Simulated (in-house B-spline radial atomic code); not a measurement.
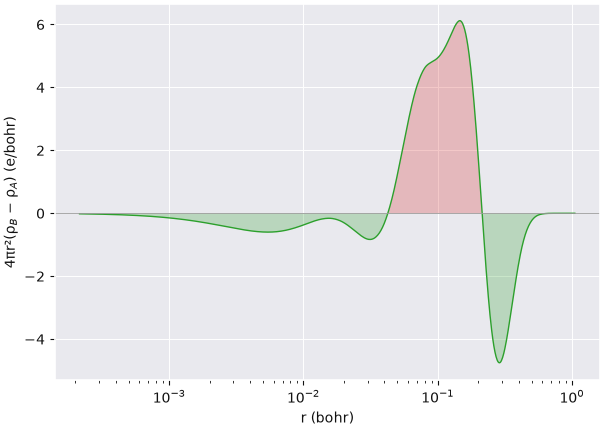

The Np⁶²⁺ ion was computed in two configurations: [Ar] 3d10 4s1 4p2 (open shells shared over both j by 2j + 1); [Ar] 3d9 4s2 4p2 (3d3/2: 4, 3d5/2: 5, 4p1/2: 0.6667, 4p3/2: 1.3333). All numbers are computed, not measured: Dirac-Hartree-Fock, average of configuration, Fermi nucleus, basis-set limit (an in-house B-spline radial code).

The plot shows the radial density of run B less that of run A; on the logarithmic r axis, areas aren't charges.

Assign A and B and describe the change of the density.

A is [Ar] 3d9 4s2 4p2 (3d3/2: 4, 3d5/2: 5, 4p1/2: 0.6667, 4p3/2: 1.3333); B is [Ar] 3d10 4s1 4p2 (open shells shared over both j by 2j + 1). B holds 0.72 electrons more than A where the difference is positive (most at r = 0.15 bohr) and 0.72 electrons fewer where it is negative (most at r = 0.29 bohr), with no net change. The energy of B less that of A is −2684 eV.

Run times: of two timed runs behind this, the shorter took 0.45 s of wall time and the longer 0.48 s, on one thread (processor not recorded).
